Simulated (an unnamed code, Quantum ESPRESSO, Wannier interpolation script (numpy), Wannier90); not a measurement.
# free-standing square Co monolayer, spacing 2.65 A: intrinsic Hall effects

Wanted: a Wannier model of free-standing square Co monolayer, spacing 2.65 A with spin–orbit coupling, checked against the run, and its Hall response.

Main program and level: unnamed code; PBE, plane waves, spinors with spin–orbit coupling; Wannier interpolation.

### Step 1. Starting point

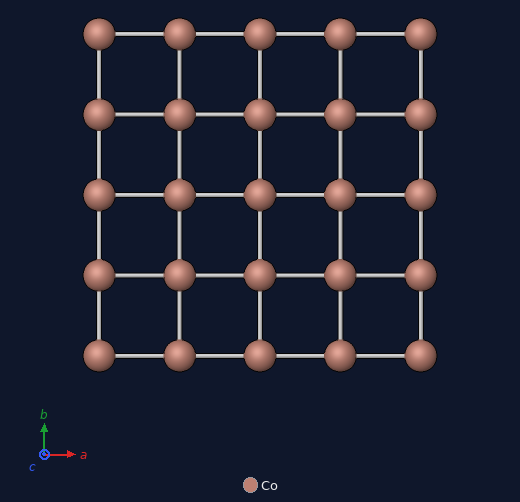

Start, viewed from above; cobalt pink. 4×4×1 cells are drawn. Some periodic images of atoms are drawn too.

The cell holds 1 atom: 1 Co. Cell: a = 2.650 Å, b = 2.650 Å, c = 14.000 Å, α = 90.0°, β = 90.0°, γ = 90.0°. model lattice. Vacuum lies along c.

 

### Step 2. Self-consistent run

Anomalous and spin Hall currents need spin–orbit coupling here, so the states are spinors from the start. The run fixes the density and the energy scale for the windows of the Wannier step. With the coupling on, the direction of the moments lowers the symmetry and decides which components may be finite. A path through the zone is solved too, as a test for the model.

Starting order: parallel moments, majority spin along (0.00, 0.00, 1.00).

input.yaml reads:

```yaml
crystal:
  lattice:
    - [2.65, 0.0, 0.0]
    - [0.0, 2.65, 0.0]
    - [0.0, 0.0, 14.0]
  atoms:
    - { symbol: Co, position: [0.0, 0.0, 0.5], spin: 2.0, spin_axis: [0.0, 0.0, 1.0] }
kpoints:
  mp_grid: { grid: [8, 8, 1] }
  band_path:
    path: [[0.0, 0.0, 0.0], [0.0, 0.5, 0.0], [0.5, 0.5, 0.0], [0.0, 0.0, 0.0]]
    npoints: 15
scf:
  occupations: { method: fermi_dirac, width: 0.05 }
  n_extra_bands: 11
  max_iter: 120
  lower_state_search: "off"
hamiltonian:
  xc: pbe
  pseudopotentials: { kind: nc_fr }
magnetization:
  noncollinear: true
  spin_orbit: true
basis:
  ecutwfc: 1040.0
output:
  write_bands: true
  eigenvalues: true
checkpoint:
  write: ck
```

Command:

```bash
$ dft run input.yaml --threads 4 --pin off --max-ram 9216MiB --backend cpu --events-out ev --progress --plain --runs-dir out
```

Numbers of over 12 decimals in the logs are rounded to 6 here.

Log:

```text
Warning: basis.ecutwfc = 1040 eV is below the records' recommended 1306.14654 eV, and the density's cutoff is lower with it unless basis.ecutrho_ratio is high enough to keep the records' density cutoff: compare with a run at a higher cutoff
scf.n_extra_bands = 11 over 17 filled bands (N_el = 17.0): the run solves 28 bands
Engine: dft, x86_64-unknown-linux-gnu
Pseudopotentials: kind: nc_fr
Pseudopotential: Co, nc_fr, valence charge 17, recommended cutoff 1306.14654 eV (normal), Co.nc_fr.paw (PseudoDojo's, or run here from an input of PseudoDojo's: the run reads no file of this project's for it)
Functional definition: PBE
  parameter kappa = 0.804
  parameter beta = 0.066725
  exchange = pbe_x(kappa = kappa, mu = beta*pi^2/3)
  correlation = pbe_c(beta = beta)
Crystal: 1 atoms, lattice volume = 98.315 Å³
Basis set: ecut = 1040 eV, 7417 PW (Γ)
Bands: 28, of which v1, the nominal top of the filled ones, is band 17 counted from 1 (16 counted from 0)
Symmetry: 8 space group operations + 8 with time reversal
Magnetic group: BNS 123.345 (UNI 1005), of the structure as read, at distance tolerance 4.6e-5 Å
k-points: 15 of 64 (time reversal used)
Projection manifold: j_resolved (fully-relativistic pseudo-atomic orbitals)
Non-local potential: Co, projectors of the file, l = 0: 2, l = 1: 4, l = 2: 4
Initial density: superposition of atomic densities (neutral atoms: chi_scale 0, normalization atom)
Starting moments: Σ|m| = 2 μB on 1 of 1 site
Initial wavefunctions: pseudopotential atomic-orbital guess
Functional: x = pbe(κ = 0.804, μ = 0.219515), c = pbe(β = 0.066725)
SCF iter   1: F=—  HF=-4161.737985 eV  |F-HF|=—  |Δ(HF+E_count)|=         —  Δρ=6.10e-2  dr2=3.24e0  dr2_m=5.85e-1  ethr=3.10e-3  |M|=1.78e0 ∫|m|=1.80e0 μB  |m|>n=1.3e-1 m-floor=1.3e-1 τ_xc=0.0e0 mc-row=1.3e-1  β_m=0.30  ⟨swp⟩=9.2  Hψ=2828  notcnv=0  defer=11
preconditioner: auto → none  [metal: Δε(μ)=0.045 eV  Ē_g=8.189 eV  σ=0.050 eV  W_gap=0.22  n_scr=8 (ndim 8)  ℏωp=11.2 eV  f_vac=0.693  D(μ)=3.73/eV (n_scr^D=30)  sad-step TF]
SCF iter   2: F=—  HF=-4161.296514 eV  |F-HF|=—  |Δ(HF+E_count)|=   4.41e-1  Δρ=4.30e-2  dr2=3.01e-1  dr2_m=4.16e-1  ethr=3.10e-3  |M|=2.15e0 ∫|m|=2.16e0 μB  |m|>n=7.4e-3 m-floor=7.6e-3 τ_xc=9.7e-4 mc-row=7.6e-3 uncertified=512  β_m=1.00  ⟨swp⟩=3.6  Hψ=1027  notcnv=0  defer=59
SCF iter   3: F=—  HF=-4161.344787 eV  |F-HF|=—  |Δ(HF+E_count)|=   4.83e-2  Δρ=2.21e-2  dr2=1.44e-1  dr2_m=3.92e-2  ethr=1.77e-3  |M|=2.15e0 ∫|m|=2.25e0 μB  |m|>n=4.1e-3 m-floor=4.1e-3 τ_xc=2.5e-3 mc-row=4.1e-3 uncertified=38188  β_m=1.00  ⟨swp⟩=2.7  Hψ=663  notcnv=0  defer=70
SCF iter   4: F=—  HF=-4161.321948 eV  |F-HF|=—  |Δ(HF+E_count)|=   2.28e-2  Δρ=8.90e-3  dr2=1.23e-2  dr2_m=5.97e-3  ethr=8.45e-4  |M|=2.15e0 ∫|m|=2.28e0 μB  |m|>n=2.3e-3 m-floor=2.3e-3 τ_xc=5.7e-3 mc-row=2.3e-3 uncertified=44324  β_m=0.30  ⟨swp⟩=3.4  Hψ=835  notcnv=0  defer=68
Mixer restart at iter 4: flushing history
spin-set hold released at iteration 4 (site moments contracting): the magnetisation degrees of freedom join the quasi-Newton model from the next iteration; the mixer history was flushed
SCF iter   5: F=—  HF=-4161.322150 eV  |F-HF|=—  |Δ(HF+E_count)|=   2.02e-4  Δρ=6.24e-3  dr2=5.36e-3  dr2_m=5.06e-3  ethr=7.26e-5  |M|=2.15e0 ∫|m|=2.29e0 μB  |m|>n=1.9e-1 m-floor=1.9e-1 τ_xc=6.9e-3 mc-row=1.9e-1 uncertified=16334  β_m=0.40  ⟨swp⟩=2.3  Hψ=602  notcnv=0  defer=66
SCF iter   6: F=—  HF=-4161.323404 eV  |F-HF|=—  |Δ(HF+E_count)|=   1.25e-3  Δρ=4.61e-3  dr2=2.54e-3  dr2_m=3.10e-3  ethr=3.15e-5  |M|=2.15e0 ∫|m|=2.29e0 μB  |m|>n=1.5e-1 m-floor=1.5e-1 τ_xc=9.0e-3 mc-row=1.5e-1 uncertified=18326  β_m=0.35  ⟨swp⟩=2.1  Hψ=464  notcnv=0  defer=66
SCF iter   7: F=—  HF=-4161.324987 eV  |F-HF|=—  |Δ(HF+E_count)|=   1.58e-3  Δρ=2.20e-3  dr2=4.17e-4  dr2_m=1.15e-3  ethr=1.50e-5  |M|=2.15e0 ∫|m|=2.30e0 μB  |m|>n=3.9e-2 m-floor=4.0e-2 τ_xc=1.3e-2 mc-row=4.0e-2 uncertified=23136  β_m=0.71  ⟨swp⟩=2.6  Hψ=567  notcnv=0  defer=66
SCF iter   8: F=—  HF=-4161.325935 eV  |F-HF|=—  |Δ(HF+E_count)|=   9.48e-4  Δρ=5.24e-4  dr2=2.35e-5  dr2_m=6.36e-5  ethr=2.45e-6  |M|=2.15e0 ∫|m|=2.31e0 μB  |m|>n=1.1e-3 m-floor=1.2e-3 τ_xc=1.9e-2 mc-row=1.2e-3 uncertified=16638  β_m=0.84  ⟨swp⟩=2.1  Hψ=634  notcnv=0  defer=66
SCF iter   9: F=—  HF=-4161.326121 eV  |F-HF|=—  |Δ(HF+E_count)|=   1.86e-4  Δρ=1.35e-4  dr2=2.44e-6  dr2_m=4.10e-6  ethr=1.38e-7  |M|=2.15e0 ∫|m|=2.31e0 μB  |m|>n=0.0e0 m-floor=0.0e0 τ_xc=2.0e-2 mc-row=0.0e0 uncertified=4570  β_m=0.92  ⟨swp⟩=2.0  Hψ=660  notcnv=0  defer=66
SCF iter  10: F=—  HF=-4161.326122 eV  |F-HF|=—  |Δ(HF+E_count)|=   1.44e-6  Δρ=2.67e-5  dr2=2.64e-7  dr2_m=3.78e-8  ethr=1.44e-8  |M|=2.15e0 ∫|m|=2.31e0 μB  |m|>n=0.0e0 m-floor=0.0e0 τ_xc=2.0e-2 mc-row=0.0e0 uncertified=1118  β_m=0.88  ⟨swp⟩=2.1  Hψ=588  notcnv=0  defer=66
SCF iter  11: F=-4161.326122 eV  HF=-4161.326122 eV  |F-HF|=1.03e-9  |Δ(HF+E_count)|=   2.49e-8  Δρ=6.46e-6  dr2=6.99e-9  dr2_m=5.55e-9  ethr=5.88e-10  |M|=2.15e0 ∫|m|=2.31e0 μB  |m|>n=0.0e0 m-floor=0.0e0 τ_xc=2.0e-2 mc-row=0.0e0 uncertified=918  ⟨swp⟩=12.5  Hψ=2224  notcnv=0
SCF 1 converged in 11 iterations: F = -4161.326122 eV  dr2 = 6.99e-9
NSCF: frozen V_eff on 46 k-points
SCF converged after 11 iterations
Magnetization: |M| = 2.1512 μB,  M = (+0.0000, +0.0000, +2.1512) μB
Absolute magnetization: 2.3114 μB (∫|m|)
  site 0: m = (+0.0000, +0.0000, +2.1897) μB, |m| = 2.1897 μB  (R = 1.09 Å)
Free energy (F): -4161.326122 eV
Harris-Foulkes:  -4161.326122 eV  (|F-HF|=1.03e-9)
Internal energy: -4161.312299 eV  (E = F + TS)
E sigma→0 (E₀):  -4161.319211 eV
Entropy (-TS):   -0.013823 eV (-13.823 meV/atom)
Fermi energy:    -1.797624 eV
--- Per-component energies (eV) ---
  E_band       = -586.748895
  E_kinetic    = 1847.061966
  E_local      = -10676.643753  (includes V_loc(G=0)·N_el)
  E_nonlocal   = -517.660940
  E_hartree    = 4664.114926
  E_xc         = -759.689792
  E_vxc        = -567.732538  (∫ρ·V_xc dr)
  E_ewald      = 1281.505295
  E_smearing   = -0.013823  (= −TS)
  E_closure    = -0.000000  (closes the sum)
  Σ components = -4161.326122   (vs F -4161.326122, Δ=0.00e0)
--- Band table (eV; the first three rows and the last of 15) ---
  k-point 0: bands = [... 13 lower, -3.5379, -3.4762, -3.3204, -2.1170, -1.5582, -1.4790, -0.9092, -0.7881, ... 7 higher]
  k-point 1: bands = [... 13 lower, -3.5604, -3.5551, -3.2093, -2.0314, -1.9365, -1.5006, -0.7438, -0.4455, ... 7 higher]
  k-point 2: bands = [... 13 lower, -3.7551, -3.5281, -2.8550, -2.4383, -1.8131, -1.4665, -0.9983, 0.7372, ... 7 higher]
  k-point 14: bands = [... 13 lower, -2.5489, -2.5023, -2.4068, -1.1989, -0.6302, 3.8541, 3.9315, 3.9753, ... 7 higher]
```

Elapsed: 13 s, on 4 threads of AMD EPYC 9B14 (Zen 4), shared host; peak memory 1.1 GiB; 50 s of CPU time.

Read from the output:

* Fermi energy: -1.798 eV
* magnetization: 2.151 μB

Spin moment about the atom, smooth weight 0.5 Å wide by atom:

| atom | x (μB) | y (μB) | z (μB) | size |
| --- | --- | --- | --- | --- |
| Co1 | 0.00 | 0.00 | 2.08 | 2.08 |

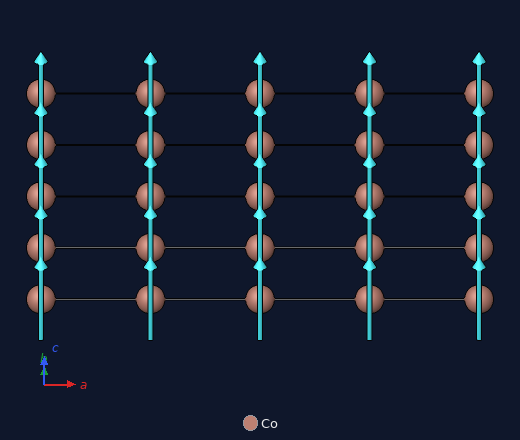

Spin moment about the atom, smooth weight 0.5 Å wide as arrows, the longest 2.08 μB. 4×4×1 cells are drawn. Some periodic images of atoms are drawn too.

The run ends ferromagnetic, in the typed pattern.

The cutoff lies under the one recommended for these potentials, to save time; total energies need not be converged at it.

### Step 3. The Wannier set

The dense sums are done on a tight-binding model made from this coarse mesh. The frozen window covers the Fermi energy, where the model has to be best; the outer window reaches high to give the trial orbitals states to project on.

Trial orbitals: Co 4s, Co 4p and Co 3d (18 spinor functions). The windows are counted from the Fermi energy of the run before: outer to 38.0 eV above it, frozen to 3.0 eV.

input.yaml, the sections that differ from step 2:

```yaml
kpoints:
  mp_grid: { grid: [8, 8, 1] }
checkpoint:
  read: ck
  post_process_only: true
output:
  wannier:
    kmesh: [5, 5, 1]
    projections:
      - { species: Co, l: s, shell: 4 }
      - { species: Co, l: p, shell: 4 }
      - { species: Co, l: d, shell: 3 }
    seedname: w
    disentanglement:
      window: [-6.61, 36.2]
      frozen_window: [-6.61, 1.2]
      conv_tol: 1.0e-07
      mix: 0.5
    minimise: true
    stability_check: false
    conv_tol: 1.0e-05
    max_iter: 1500
    write_tb: true
    ahc: { kmesh: [20, 20, 1], sigma_tolerance_s_per_cm: 50.0 }
# crystal, scf, hamiltonian, magnetization, basis: as in step 2
```

Log:

```text
[...]
Co: the file doesn't list 4p, so it is added from the neutral free atom
[...]
Crystal: 1 atoms, lattice volume = 98.315 Å³
Basis set: ecut = 1040 eV, 7417 PW (Γ)
Bands: 28, of which v1, the nominal top of the filled ones, is band 17 counted from 1 (16 counted from 0)
Symmetry: 8 space group operations + 8 with time reversal
[...]
k-points: 15 of 64 (time reversal used)
Projection manifold: j_resolved (fully-relativistic pseudo-atomic orbitals)
[...]
Stability of the state it starts from, as read at its close in the noncollinear treatment: not read negative (Ritz values of 1 − χ₀K, real part plus size of imaginary part, from 0.41 to 0.53, by its mixing steps under the symmetry group of the SCF that read it)
Starting moments: Σ|m| = 2 μB on 1 of 1 site; this step starts from the density that it was given
[...]
NSCF: frozen V_eff on 15 k-points
SCF 1: post-processed at a frozen density
[...]
WARN: eigensolver did not converge (k=2): 2 band(s) unlocked after 20 sweeps at ethr=2.30e-12 eV (storage-precision floor; scheduled 1.00e-12 eV) (lowest unlocked band 26, counted from 0; max residual 4.79e-4 eV among the unlocked bands, 4.79e-4 eV over every band; other slots of this pass that fall short are told together in one closing line; warning suppressed until the next SCF loop or pass starts)
WARN: eigensolver did not converge in 5 slots of this pass, the one above among them; of largest residual over every band (k=2): 2 band(s) unlocked (lowest unlocked band 26, counted from 0; max residual 4.79e-4 eV among the unlocked bands, 4.79e-4 eV over every band); of lowest unlocked band (k=6): band 25
the Wannier pass solved 9 of the 25 points of its mesh, and has the states at the others by symmetry: states obtained by the crystal's operations at points that were solved too leave a residual of 4.32e-13 eV (read by the count's bands and the next), within 1.11e-5 eV
[...]
post-processed at a frozen density (a non-self-consistent diagonalisation pass)
Frozen density: held to its close (this run's Kohn–Sham map moves it by 0.997 times the closing residual that it is held to, a close tighter than 2.5e-8 e/Å³ being held as that figure; up to 4 times is held)
Magnetization: |M| = 2.1512 μB,  M = (+0.0000, -0.0000, +2.1512) μB
Absolute magnetization: 2.3114 μB (∫|m|)
  site 0: m = (+0.0000, +0.0000, +2.1897) μB, |m| = 2.1897 μB  (R = 1.09 Å)
Free energy (F): -4161.326122 eV
[...]
Internal energy: -4161.312299 eV  (E = F + TS)
E sigma→0 (E₀):  -4161.319211 eV
Entropy (-TS):   -0.013823 eV (-13.823 meV/atom)
Fermi energy:    -1.797624 eV
[...]
--- Band table (eV; the first three rows and the last of 15) ---
  k-point 0: bands = [... 13 lower, -3.5379, -3.4762, -3.3204, -2.1170, -1.5582, -1.4790, -0.9092, -0.7881, ... 7 higher]
  k-point 1: bands = [... 13 lower, -3.5604, -3.5551, -3.2093, -2.0314, -1.9365, -1.5006, -0.7438, -0.4455, ... 7 higher]
  k-point 2: bands = [... 13 lower, -3.7551, -3.5281, -2.8550, -2.4383, -1.8131, -1.4665, -0.9983, 0.7372, ... 7 higher]
  k-point 14: bands = [... 13 lower, -2.5489, -2.5023, -2.4068, -1.1989, -0.6302, 3.8541, 3.9315, 3.9753, ... 7 higher]
Wannier search: line search 1 of at most 1500: gauge-dependent spread (as the search counts it) 8.4285144 Å², largest recent change 1.5e0 Å² against conv_tol 1.0e-5 Å², 0 stops escaped
[...]
```

Elapsed: 85 s, on 4 threads; peak memory 3.1 GiB.

This step gave:

| Quantity | Value |
| --- | --- |
| gauge-invariant spread | 13.00 Å² |
| total spread | 16.48 Å² |
| line searches of the spread | 246 |
| subspace iterations | 70 |

w.ahc.toml

```text
mesh = [20, 20, 1]
sigma_tolerance_s_per_cm = 50.0
# the errors of sigma are of its sum over the zone: they say nothing of the Wannier model that is summed
dis_n_iter = 70
dis_converged = true
minimise_n_iter = 246
minimise_converged = true
minimise_end = "settled"
b_vectors_match_mmn = true
fermi_source = "both-meshes"

[[fermi]]
fermi_ev = -1.7894
sigma_source = "wannier-interpolation"
sigma_s_per_cm = [-0.0003, -0.0008, 66.4652]

[fermi.scan]
fermi_ev = -1.7894
bz_sum = "stratified"
sigma_s_per_cm = [-0.0003, -0.0008, 66.4652]
sigma_error_s_per_cm = [0.0010, 0.0005, 1.0930]
stratified_sigma_s_per_cm = [-0.0003, -0.0008, 66.4652]
stratified_standard_error_s_per_cm = [0.0010, 0.0005, 1.0930]
near_crossing_error_s_per_cm = 1.6103
filled_states_min_max = [7, 11]
cells_refined = 0

[fermi.scan.terms_ang2]
omega_bar = [-0.0000, 0.0000, 0.0065]
d_a = [0.0000, 0.0000, 0.0008]
d_d = [0.0000, 0.0000, -0.2758]
```

The run warns that some states missed the solver's threshold; the test on the path below shows whether that reached the model.

(Part 1 of 3 ends here.)

[Logs and program files are shortened in this print: banners, set-up blocks, solver, clock and traceback lines can be left out without a mark of their own.]

[Logs are printed without paths, hosts, clocks, repeated set-up lines and the standing remarks that a program may print on its own settings, such as how far it seeks lower states.]

[Hosts, paths, dates, database ids (printed as entryN), source tags and the programs' standing remarks are cut or masked in the printed files.]

[Where a cell is said to come from a database of computed structures, the database is the Materials Project.]

[Lattice constants of own cells that a recipe calls measured were typed without a cited source.]

[This study's Quantum ESPRESSO runs used version 7.5.]
